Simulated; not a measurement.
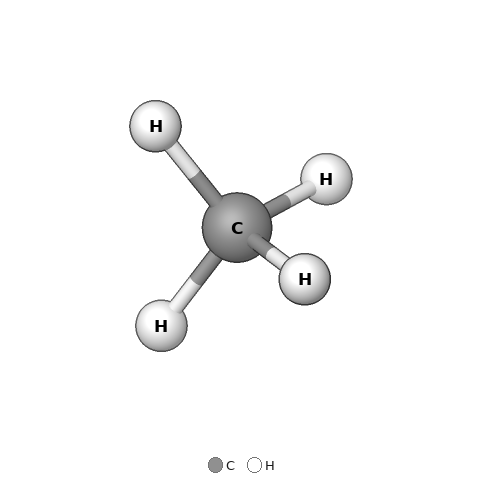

Every bond is drawn as one stick, whatever its order.

The computed structure is the end point of a PBE0-D4/def2-TZVP optimisation.

### Count the atoms of each element.

CH₄, 5 atoms: 1 carbon and 4 hydrogen.

### How many sets of symmetry-equivalent atoms are there?

2: 1 C, 4 H.

### How many bonds of each kind are drawn?

4 C–H. Sticks follow a distance rule.

### What is the point group of this geometry?

Td.

Time and hardware: the PBE0-D4/def2-TZVP relaxation behind this (5 atoms in its input) took 0.45 s of wall time on 8 threads of Arm Neoverse V2. The host was shared, and the program was a development build.
